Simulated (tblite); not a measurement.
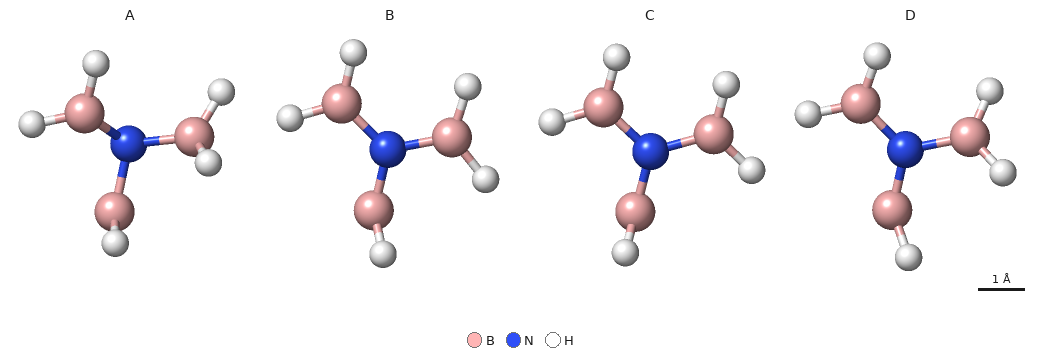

4 geometries from one relaxation of B$_{3}$NH$_{5}$ (multiplicity 2), in shuffled order. Style: ball-and-stick. Shown at a tilt.

Method: tblite 0.8.0, GFN2-xTB geometry optimisation, gas phase. 

**Order the frames from highest to lowest energy.**

A, D, B, C. They are steps 0, 23, 50, 76, at +145.5 kJ/mol, +8.77 kJ/mol, +6.03 kJ/mol relative to the last. Over 76 geometry steps the energy falls by 145.5 kJ/mol. An H atom moves most after the best rigid fit: 1.23 Å. By element the largest moves are H 1.23 Å, N 0.62 Å, B 0.31 Å. Among the contacts that change: B–N 1.519 → 1.404 Å, B–N 1.547 → 1.432 Å, B–H 1.194 → 1.162 Å, B–H 1.177 → 1.168 Å. Bond angles that change, for instance: B–N–B 108.2° → 120.5°, B–N–B 107.6° → 119.7°, B–N–B 108.9° → 119.7°.

Cost: the GFN2-xTB geometry optimisation behind this (9 atoms in its input) took 0.17 s (wall time) on one thread of Arm Neoverse V2, with a peak memory of 0.17 GiB. The host was shared with other jobs.
